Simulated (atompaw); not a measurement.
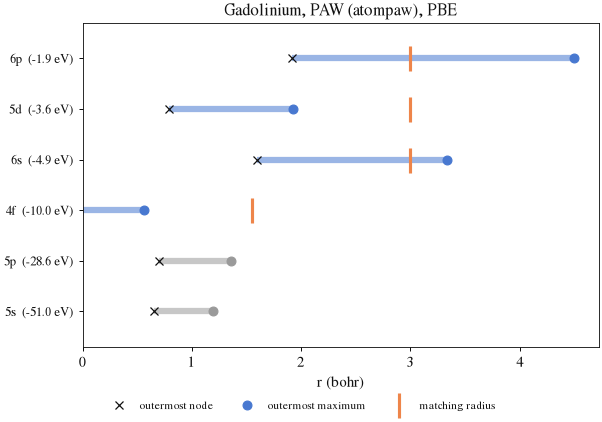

Outer shells of the all-electron reference atom: each bar runs from the outermost node (or the nucleus) to the outermost maximum of u(r); the tick is the radius chosen for the pseudo-wave. Shells without a tick have no pseudo-wave of their own. Levels, nodes and maxima are from ld1.x, scalar-relativistic.

- Radii against the shells: 4f: 1.55 bohr, outside the maximum; 6s: 3.00 bohr, between node and maximum; 5d: 3.00 bohr, outside the maximum; 6p: 3.00 bohr, between node and maximum.

Pseudopotential generation, with input and output: Gd

Gadolinium (Gd, Z = 64), core [Xe], reference valence 4f7 5d1 6s1 6p1, valence charge 10. Computed at this level: PAW (atompaw) potential, PBE, scalar-relativistic, made with atompaw 4.2.0.5.

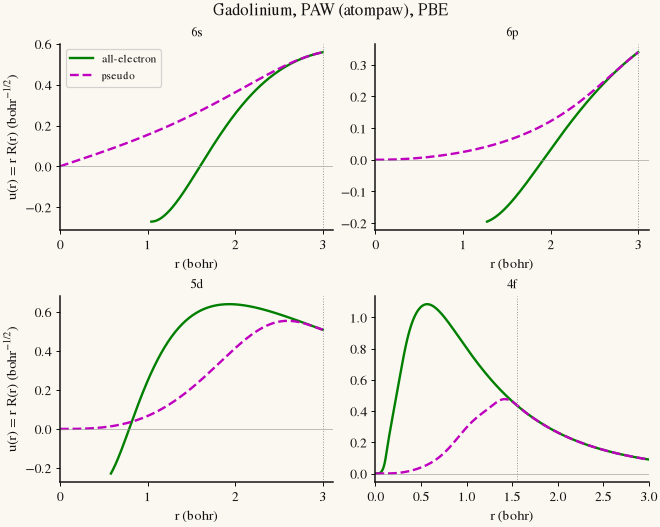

All-electron valence functions (solid) with their pseudo partners (dashed). Dotted lines mark the matching radii. The innermost oscillations of some all-electron curves aren't drawn. Pseudo-waves: 6s has no node; 6p has no node; 5d has no node; 4f has no node.

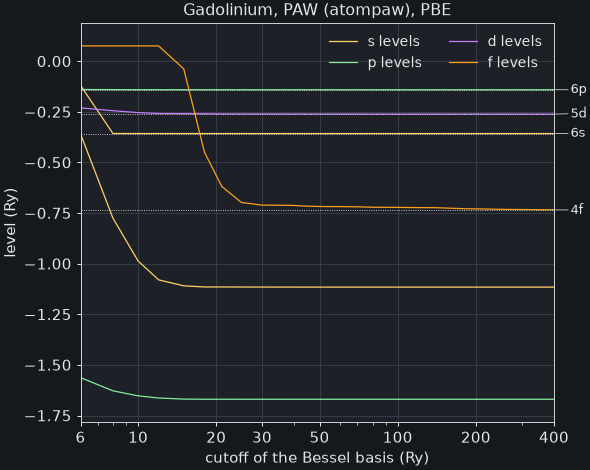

The pseudo-atom Hamiltonian at the reference potential is diagonalised in spherical Bessel functions (20 bohr box) up to the cutoff. Curves: the lowest levels of each channel that holds a bound state. Dotted lines: the all-electron valence levels.

- Ghost states: below the valence levels: p at -22.7 eV, s at -15.2 eV. A ghost is a state of the pseudo-atom that lies below a valence level of its channel, or is bound in a channel without one, and matches no all-electron valence level; bound levels above the valence ones can be real empty states. In Ry: p -1.67, s -1.12.
- All-electron valence levels: 6s: -0.36 Ry; 6p: -0.14 Ry; 5d: -0.26 Ry; 4f: -0.73 Ry.
- Onset of the ghost: the lowest p curve lies clearly below the lowest valence level of its channel already at the lowest cutoff, 6 Ry, and ends at -1.67 Ry.

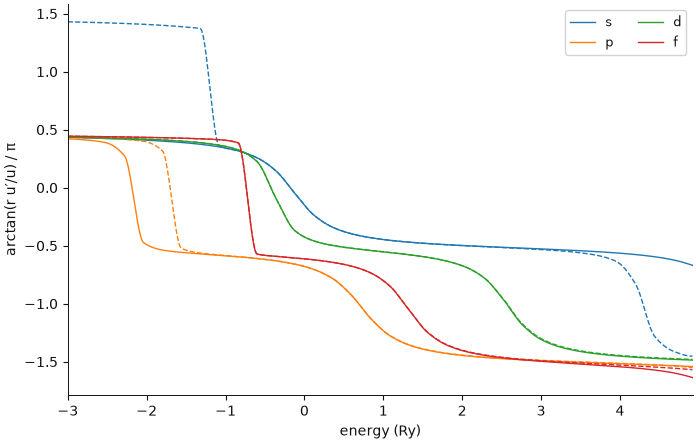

Unwrapped phase arctan(r u′/u) in units of π against energy, all-electron (solid) and pseudo (dashed); the pseudo phase is matched to the all-electron one at the reference energy. Here u = r R(r). A near-vertical step is a level narrower than the spacing of the points behind the curves.

- Range over which the phases agree within 0.05 rad: s: between about -1.1 and 3.4 Ry; p: from about -1.4 Ry upwards; d: over the whole range drawn; f: up to about 4.1 Ry.
- First channel to depart above its reference energy: the s channel: its phase error passes 0.05 rad 3.8 Ry above its reference energy, against 4.8 Ry for f. The potential isn't sound: its ghost test gives ghost states below the valence levels: p at -22.7 eV, s at -15.2 eV.

Input and output of the run follow.

## Input file
```
Gd 64
GGA-PBE scalarrelativistic loggrid 2001 logderivrange -3 5 201
6 6 5 4 0 0
6 0 1
6 1 1
5 2 1
4 3 7
0 0 0
c
c
c
c
c
v
c
c
c
c
v
c
c
v
v
3
3.00 2.40 2.80 1.80
y
0.3
n
y
0.35
n
y
2.05
n
y
0.65
n
custom polynom2 7 10 vanderbiltortho sinc
4 -0.5 troulliermartins
3.00
3.00
3.00
3.00
3.00
3.00
1.55
1.55
```

The lines that ask for output files, and the closing END, are left off the end of the input.

Run as:
```bash
atompaw < Gd.input > Gd.log
```

## The program's output
```
 Completed calculations for Gd (AE)

 Exchange-correlation type: GGA, Perdew-Burke-Ernzerhof

 Radial integration grid is logarithmic
 r0 =   1.0575335E-04 h =   6.7682145E-03   n =      2001 rmax =   8.0000000E+01

 Scalar relativistic calculation

 AEatom converged in  41 iterations
   nz     =  64.00
   delta  =       1.627872902664E-15

 All Electron Orbital energies:
  n  l      occupancy      energy
  1  0      2.0000000E+00 -3.6827427E+03
  2  0      2.0000000E+00 -6.0814722E+02
  3  0      2.0000000E+00 -1.3489581E+02
  4  0      2.0000000E+00 -2.7248320E+01
  5  0      2.0000000E+00 -3.7518469E+00
  6  0      1.0000000E+00 -3.5709240E-01
  2  1      6.0000000E+00 -5.4115799E+02
  3  1      6.0000000E+00 -1.1414679E+02
  4  1      6.0000000E+00 -2.0409644E+01
  5  1      6.0000000E+00 -2.0988893E+00
  6  1      1.0000000E+00 -1.4071902E-01
  3  2      1.0000000E+01 -8.6771815E+01
  4  2      1.0000000E+01 -1.0952209E+01
  5  2      1.0000000E+00 -2.6099575E-01
  4  3      7.0000000E+00 -7.3424567E-01

 Total energy
   Total                    :   -22542.02880088503662

 ---
 Completed calculations for Gd (SC)

 Exchange-correlation type: GGA, Perdew-Burke-Ernzerhof

 Radial integration grid is logarithmic
 r0 =   1.0575335E-04 h =   6.7682145E-03   n =      2001 rmax =   8.0000000E+01

 Scalar relativistic calculation

 SCatom converged in   4 iterations
   nz     =  64.00
   delta  =       1.208493095240E-14

 Valence Electron Orbital energies:
  n  l      occupancy      energy
   6  0      1.0000000E+00 -3.5709240E-01
   6  1      1.0000000E+00 -1.4071901E-01
   5  2      1.0000000E+00 -2.6099574E-01
   4  3      7.0000000E+00 -7.3424567E-01

 Total energy
   Total                    :   -22542.02880087692756
   Valence                  :     -544.37318398099205

 PAW parameters:
       lmax =            3
         rc =    3.0023901880053487
        irc =         1516
   rc_shape =    2.4013925716852662
    rc_vloc =    2.8058992876831548
    rc_core =    1.8071830716446597
   Vloc: Norm-conserving Troullier-Martins with l= 4;e=  -5.0000E-01
   Projector type: improved polynomial pseudization + Vanderbilt ortho.
   Sinc^2 compensation charge shape zeroed at   2.4014E+00

 Number of basis functions     8
 No.   n  nodes  l      Energy         Cp coeff         Occ
  1    6    5    0   -0.3570924E+00  0.2296524E+03  0.1000000E+01
  2  999    6    0    0.3000000E+00  0.2871675E+02  0.0000000E+00
  3    6    4    1   -0.1407190E+00  0.1083311E+04  0.1000000E+01
  4  999    5    1    0.3500000E+00  0.8484754E+02  0.0000000E+00
  5    5    2    2   -0.2609957E+00  0.6870609E+01  0.1000000E+01
  6  999    3    2    0.2050000E+01 -0.1240102E+01  0.0000000E+00
  7    4    0    3   -0.7342457E+00 -0.4401290E+01  0.7000000E+01
  8  999    1    3    0.6500000E+00  0.1009685E+03  0.0000000E+00

 Eigenvalues of overlap operator (in the basis of projectors):
    1        3.18218248E-01
    2        1.51044434E+00
    3        1.75448633E+00
    4        1.34788711E+01
    5        5.37623451E+02
    6        7.59319555E+02
    7        3.64599832E+03
    8        4.21124874E+04

 Orbital leakage outside PAW augmentation regions
   orb  is_core?  %out_of_sphere
   1 0    T           0.00
   2 0    T           0.00
   3 0    T           0.00
   4 0    T           0.00
   5 0    T           0.27
   6 0    F          74.02
   2 1    T           0.00
   3 1    T           0.00
   4 1    T           0.00
   5 1    T           1.71
   6 1    F          92.33
   3 2    T           0.00
   4 2    T           0.00
   5 2    F          33.25
   4 3    F           0.41

 Summary of PAW energies
   Total valence energy     :   -544.37318750612269
   Smooth energy            :      6.50538137334498
   One center               :   -550.87856887946771
   Smooth kinetic           :     12.13040655886593
   Vloc energy              :     -0.48219929051296
   Smooth exch-corr         :    -12.80625963324158
   One-center xc            :   -484.13434054858794
```

## Results in brief

- outcome: generated, with a ghost state
- cutoffs needed: 300 Ry and over 300 Ry (the cutoffs, on a coarse ladder, from which the occupation-weighted sum of valence levels, in a spherical-Bessel basis at the reference potential, stays within 10 and 1 mRy of its value at 400 Ry); ghost states and empty shells don't enter this sum
- ghost test: ghost states below the valence levels: p at -22.7 eV, s at -15.2 eV (spherical-Bessel basis up to 400 Ry, 20 bohr box)
- lowest eigenvalue of the overlap operator S in a Bessel basis (separate test): 0.4 (s channel)
- overlap eigenvalues printed by atompaw (projector basis): 0.318, 1.51, 1.75, 13.5, 538, 759, 3.65e+03, 4.21e+04
- share of each valence orbital outside the PAW sphere: 6s 74 %, 6p 92 %, 5d 33 %, 4f 0 %
- range over which the phases arctan(r u′/u) at the test radius agree within 0.05 rad (a looser test near the poles than one of phase shifts): s: between about -1.1 and 3.4 Ry; p: from about -1.4 Ry upwards; d: over the whole range computed; f: up to about 4.1 Ry
- valence energy, all-electron and PAW: −544.3732 and −544.3732 Ry
- hardware: 1 CPU thread, shared host
- wall time: 18 s

## Notes

The potential has a bound ghost state, so it can't be used as it stands.
